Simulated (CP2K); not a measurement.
**C2H3O (SMILES C[C]=O): UHF/STO-3G**

Aim: the vertical doublet–quartet gap of C2H3O at UHF/STO-3G, from 2 runs. 

The results are computed with CP2K 2026.2.

5 further runs of the same task are left out: 3 that didn't finish, 2 set aside as unsound or not needed.

## (1) Starting point

C2H3O has 6 atoms, charge 0, and is taken as a doublet. SMILES: `C[C]=O`. The coordinates come from a PBE0-D4/def2-TZVP relaxation.

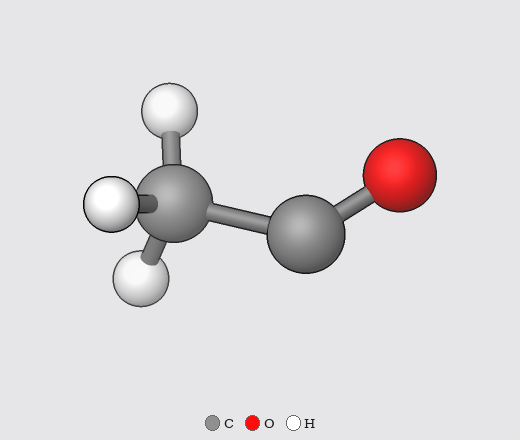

The structure, seen from a chosen angle (carbon grey, oxygen red, hydrogen white).

## (2) The energy at UHF/STO-3G

Input file gas.inp:

```
&GLOBAL
 PROJECT gas
 RUN_TYPE ENERGY
 PRINT_LEVEL MEDIUM
&END GLOBAL

&FORCE_EVAL
 METHOD Quickstep
 &DFT
  BASIS_SET_FILE_NAME ./sto_3g.basis
  POTENTIAL_FILE_NAME POTENTIAL
  CHARGE 0
  MULTIPLICITY 2
  LSD T
  &QS
   METHOD GAPW
   EPS_DEFAULT 1.0E-10
  &END QS
  ! real-space grids
  &MGRID
   CUTOFF 280
   REL_CUTOFF 50
   NGRIDS 4
  &END MGRID
  ! cluster boundary conditions
  &POISSON
   PERIODIC NONE
   POISSON_SOLVER MULTIPOLE
  &END POISSON
  ! self-consistent field
  &SCF
   SCF_GUESS ATOMIC
   EPS_SCF 1.0E-06
   MAX_SCF 50
   &OT ON
    MINIMIZER DIIS
    PRECONDITIONER FULL_ALL
   &END OT
   &OUTER_SCF
    EPS_SCF 1.0E-06
    MAX_SCF 5
   &END OUTER_SCF
  &END SCF
  ! functional
  &XC
   &XC_FUNCTIONAL NONE
   &END XC_FUNCTIONAL
   ! exact exchange
   &HF
    FRACTION 1
    &SCREENING
     EPS_SCHWARZ 1.0E-10
     SCREEN_ON_INITIAL_P F
    &END SCREENING
    &INTERACTION_POTENTIAL
     POTENTIAL_TYPE COULOMB
    &END INTERACTION_POTENTIAL
    &MEMORY
     MAX_MEMORY 1050
    &END MEMORY
   &END HF
  &END XC
  ! extra output
  &PRINT
   &MOMENTS
    PERIODIC F
    REFERENCE COM
    MAX_MOMENT 1
   &END MOMENTS
   &MO_CUBES
    NLUMO 5
    NHOMO -1
    WRITE_CUBE F
   &END MO_CUBES
   &LOWDIN ON
   &END LOWDIN
   &HIRSHFELD OFF
   &END HIRSHFELD
  &END PRINT
 &END DFT
 &SUBSYS
  ! box in angstrom
  &CELL
   ABC [angstrom] 8.7 9.4 9.3
   PERIODIC NONE
  &END CELL
  &COORD
   C     -0.150600     0.360900    -0.246200
   C     -0.095300    -0.937800     0.496900
   O      0.811800    -1.439800     1.050900
   H     -0.929700     0.983800     0.196900
   H      0.814100     0.875700    -0.222400
   H     -0.450200     0.157100    -1.276100
  &END COORD
  &TOPOLOGY
   &CENTER_COORDINATES
   &END CENTER_COORDINATES
  &END TOPOLOGY
  &KIND C
   BASIS_SET STO-3G
   POTENTIAL ALL
   LEBEDEV_GRID 194
   RADIAL_GRID 100
  &END KIND
  &KIND O
   BASIS_SET STO-3G
   POTENTIAL ALL
   LEBEDEV_GRID 194
   RADIAL_GRID 100
  &END KIND
  &KIND H
   BASIS_SET STO-3G
   POTENTIAL ALL
   LEBEDEV_GRID 194
   RADIAL_GRID 100
  &END KIND
 &END SUBSYS
&END FORCE_EVAL
```

Run with:

```bash
$ OMP_NUM_THREADS=1 cp2k.psmp -i gas.inp -o gas.out
```

Standard output:

```text
CP2K| version string:                                       CP2K version 2026.2
[...]
 GLOBAL| Method name                                                        CP2K
[...]
 GLOBAL| Run type                                                         ENERGY
[...]
 DFT| Spin unrestricted (spin-polarized) Kohn-Sham calculation               UKS
 DFT| Multiplicity                                                             2
[...]
 DFT| Charge                                                                   0
[...]
 QS| Method:                                                                GAPW
[...]
 QS| Density cutoff [a.u.]:                                                140.0
[...]
 QS| Relative density cutoff [a.u.]:                                        25.0
[...]
                             - Atoms:                                          6
[...]
                             - Spherical basis functions:                     18
[...]
 Number of electrons:                                                         12
[...]
     1 OT DIIS     0.15E+00    0.7     0.27042885      -143.6314252538 -1.44E+02
[...]
    13 OT DIIS     0.15E+00    0.5     0.00000041      -150.3252358402 -4.96E-09
  *** SCF run converged in    13 steps ***
[...]
  Overlap energy of the core charge distribution:               0.00000708308457
  Self energy of the core charge distribution:               -135.36703534257913
  Core Hamiltonian energy:                                    -17.92748452984598
  Hartree energy:                                              45.76720776192393
  Exchange-correlation energy:                                  0.00000000000000
  Hartree-Fock Exchange energy:                               -19.77564551519212
[...]
                     Mulliken Population Analysis
 #  Atom  Element  Kind  Atomic population (alpha,beta) Net charge  Spin moment
       1     C        1         3.132685     3.077591    -0.210275     0.055094
       2     C        1         3.427718     2.400257     0.172025     1.027460
       3     O        2         4.045989     4.161341    -0.207330    -0.115352
       4     H        3         0.459956     0.457407     0.082637     0.002549
       5     H        3         0.473515     0.446077     0.080407     0.027438
       6     H        3         0.460138     0.457327     0.082535     0.002810
 # Total charge and spin       12.000000    11.000000    -0.000000     1.000000
[...]
  Dipole moment [Debye]
    X= -0.7098000E+00 Y=  0.1245048E+01 Z= -0.9128142E+00  Total=      1.6991735
[...]
 HOMO - LUMO gap [eV] :   18.941227
 ENERGY| Total FORCE_EVAL ( QS ) energy [hartree]           -150.325235840248695
[...]
```

It took 32 s on 1 thread of Arm Neoverse N1, shared host; peak memory 0.44 GiB.

## (3) The quartet at the same level

Input file mol.inp:

```
&FORCE_EVAL
 METHOD Quickstep
 &DFT
  BASIS_SET_FILE_NAME ./sto_3g.basis
  POTENTIAL_FILE_NAME POTENTIAL
  CHARGE 0
  MULTIPLICITY 4
  UKS T
  &QS
   METHOD GAPW
   EPS_DEFAULT 1.0E-10
  &END QS
  # plane-wave cutoff in Ry
  &MGRID
   CUTOFF 280
   REL_CUTOFF 50
   NGRIDS 4
  &END MGRID
  # isolated system
  &POISSON
   PERIODIC NONE
   POISSON_SOLVER MULTIPOLE
  &END POISSON
  # SCF settings
  &SCF
   SCF_GUESS ATOMIC
   EPS_SCF 1.0E-06
   MAX_SCF 40
   &OT ON
    MINIMIZER DIIS
    PRECONDITIONER FULL_ALL
   &END OT
   &OUTER_SCF
    EPS_SCF 1.0E-06
    MAX_SCF 8
   &END OUTER_SCF
  &END SCF
  # exchange and correlation
  &XC
   &XC_FUNCTIONAL NONE
   &END XC_FUNCTIONAL
   &HF
    FRACTION 1
    &SCREENING
     EPS_SCHWARZ 1.0E-10
     SCREEN_ON_INITIAL_P F
    &END SCREENING
    &INTERACTION_POTENTIAL
     POTENTIAL_TYPE COULOMB
    &END INTERACTION_POTENTIAL
    &MEMORY
     MAX_MEMORY 1050
    &END MEMORY
   &END HF
  &END XC
  # extra output
  &PRINT
   &MOMENTS
    PERIODIC F
    REFERENCE COM
    MAX_MOMENT 1
   &END MOMENTS
   &MO_CUBES
    NLUMO 3
    NHOMO -1
    WRITE_CUBE F
   &END MO_CUBES
   &LOWDIN ON
   &END LOWDIN
   &HIRSHFELD OFF
   &END HIRSHFELD
   &MO_MOLDEN ON
    NDIGITS 8
    NLUMO 3
   &END MO_MOLDEN
  &END PRINT
 &END DFT
 # atoms, cell and kinds
 &SUBSYS
  &CELL
   ABC [angstrom] 8.7 9.4 9.3
   PERIODIC NONE
  &END CELL
  &COORD
   UNIT bohr
   C     -0.2845928     0.6820022    -0.4652506
   C     -0.1800909    -1.7721852     0.9390049
   O      1.5340797    -2.7208277     1.9859132
   H     -1.7568784     1.8591126     0.3720871
   H      1.5384260     1.6548332    -0.4202751
   H     -0.8507547     0.2968760    -2.4114795
  &END COORD
  &TOPOLOGY
   &CENTER_COORDINATES
   &END CENTER_COORDINATES
  &END TOPOLOGY
  &KIND C
   BASIS_SET STO-3G
   POTENTIAL ALL
   LEBEDEV_GRID 194
   RADIAL_GRID 100
  &END KIND
  &KIND O
   BASIS_SET STO-3G
   POTENTIAL ALL
   LEBEDEV_GRID 194
   RADIAL_GRID 100
  &END KIND
  &KIND H
   BASIS_SET STO-3G
   POTENTIAL ALL
   LEBEDEV_GRID 194
   RADIAL_GRID 100
  &END KIND
 &END SUBSYS
&END FORCE_EVAL
&GLOBAL
 PROJECT_NAME mol
 RUN_TYPE ENERGY
 PRINT_LEVEL MEDIUM
&END GLOBAL
```

Run with:

```bash
$ OMP_NUM_THREADS=1 cp2k.psmp mol.inp > mol.out
```

Standard output:

```text
CP2K| version string:                                       CP2K version 2026.2
[...]
 GLOBAL| Method name                                                        CP2K
[...]
 GLOBAL| Run type                                                         ENERGY
[...]
 DFT| Spin unrestricted (spin-polarized) Kohn-Sham calculation               UKS
 DFT| Multiplicity                                                             4
[...]
 DFT| Charge                                                                   0
[...]
 QS| Method:                                                                GAPW
[...]
 QS| Density cutoff [a.u.]:                                                140.0
[...]
 QS| Relative density cutoff [a.u.]:                                        25.0
[...]
                             - Atoms:                                          6
[...]
                             - Spherical basis functions:                     18
[...]
 Number of electrons:                                                         13
[...]
     1 OT DIIS     0.15E+00    0.7     0.49244122      -139.6357229753 -1.40E+02
[...]
    16 OT DIIS     0.15E+00    0.5     0.00000084      -150.1648957940 -1.10E-09
  *** SCF run converged in    16 steps ***
[...]
  Overlap energy of the core charge distribution:               0.00000708308394
  Self energy of the core charge distribution:               -135.36703534257913
  Core Hamiltonian energy:                                    -17.44950272612828
  Hartree energy:                                              45.57012143061193
  Exchange-correlation energy:                                  0.00000000000000
  Hartree-Fock Exchange energy:                               -19.95646296384313
[...]
                     Mulliken Population Analysis
 #  Atom  Element  Kind  Atomic population (alpha,beta) Net charge  Spin moment
       1     C        1         3.058493     3.133560    -0.192053    -0.075067
       2     C        1         3.848177     2.061089     0.090734     1.787088
       3     O        2         4.641738     3.463766    -0.105504     1.177972
       4     H        3         0.483902     0.447739     0.068359     0.036164
       5     H        3         0.483170     0.446277     0.070553     0.036894
       6     H        3         0.484519     0.447570     0.067911     0.036950
 # Total charge and spin       13.000000    10.000000    -0.000000     3.000000
[...]
  Dipole moment [Debye]
    X= -0.4024012E+00 Y=  0.4573381E+00 Z= -0.3772195E+00  Total=      0.7165050
[...]
 HOMO - LUMO gap [eV] :   15.971576
 ENERGY| Total FORCE_EVAL ( QS ) energy [hartree]           -150.164895793965655
[...]
```

Run time: 29 s. Hardware: 1 thread of Arm Neoverse N1, shared host; peak memory 0.44 GiB.

## (4) What came out

At UHF/STO-3G:

| quantity | value |
| --- | --- |
| doublet: total energy | -150.32524 Eh |
| doublet: dipole moment | 1.70 D |
| doublet: HOMO energy (highest over α and β) | -7.21 eV |
| doublet: LUMO energy (lowest over α and β) | 7.87 eV |
| doublet: ⟨S²⟩ | 0.851 |
| quartet: total energy | -150.16490 Eh |
| quartet: dipole moment | 0.72 D |
| quartet: HOMO energy (highest over α and β) | -5.76 eV |
| quartet: LUMO energy (lowest over α and β) | 4.16 eV |
| quartet: ⟨S²⟩ | 3.755 |
| vertical energy of the quartet above the doublet | 4.363 eV |

In words: At this shape the quartet lies 4.36 eV (101 kcal/mol) above the doublet. In a minimal basis such a difference can be off by several eV, whatever the method. ⟨S²⟩ (doublet) is 0.85 where a pure doublet has 0.75: the reference is spin-contaminated.
